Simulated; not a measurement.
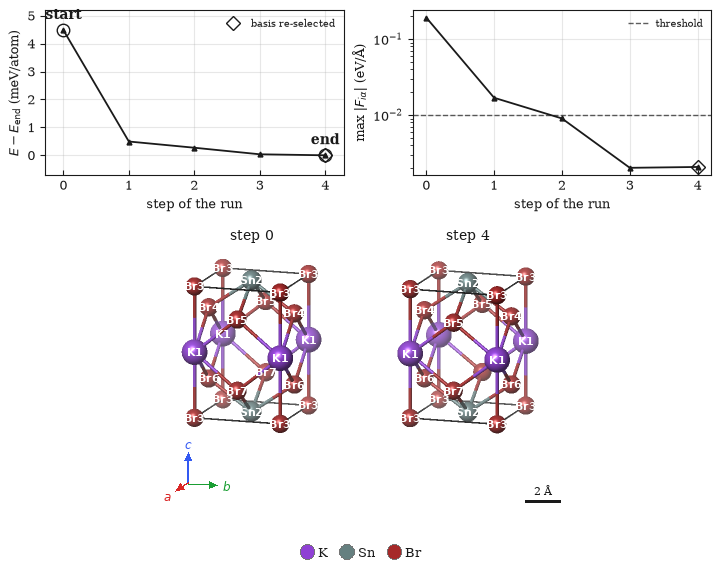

First and last geometry of a relaxation of solid KSnBr₅ (built on the SiSnPd5-123 type type), with the history of the run. Style: ball-and-stick. Shown: the cell of the calculation, slightly off an axis.

The calculation used an electronic-structure code, DFT, r2SCAN+rVV10, plane waves, PAW. Settings: plane-wave cutoff 500 eV; k-point mesh 4 × 4 × 4; occupations fermi dirac; smearing width 0.03 eV; no spin polarisation; cell and atoms relaxed; force threshold 0.01 eV/Å; at most 120 steps.

> What do the curves and the structures tell?

It converged. After 3 accepted moves (4 points after the start) the energy has fallen by 4.5 meV per atom. Largest force component: 0.19 eV/Å at the start, 0.0021 eV/Å at the end. The pressure goes from 0.80 to 0.03 GPa. At 1 point the geometry stayed and the basis and grid were re-selected for the new cell (energy shift of less than 0.05 meV per atom at most each time). The largest moves relative to the cell, 0.053 Å, are those of Br4, Br5, Br6 and Br7. Br4 goes along −c. K and Sn stay in place. Cell: a = b 5.245 → 5.320 Å (+1.4 %), c 7.818 → 7.672 Å (−1.9 %). Volume +1.0 %. Near-neighbour distances that change, for instance: K1–Br3 3.909 → 3.836 Å, Sn2–Br4 3.176 → 3.218 Å, K1–Br4 3.371 → 3.343 Å. Bond angles that change, for instance: K1–Br6–K1 102.2° → 105.4°. The space group stays P4/mmm (No. 123).

The r2SCAN+rVV10 relaxation behind this (7 atoms in its input) took 45 s of wall time on 4 threads of Arm Neoverse V2, with a peak memory of 1.3 GiB. The command was `dft run input.yaml --threads 4 --pin off --max-ram 4608MiB --backend cpu --events-out ev --progress --plain --runs-dir out`. The host was shared, so the time is rough. The program was a development build.
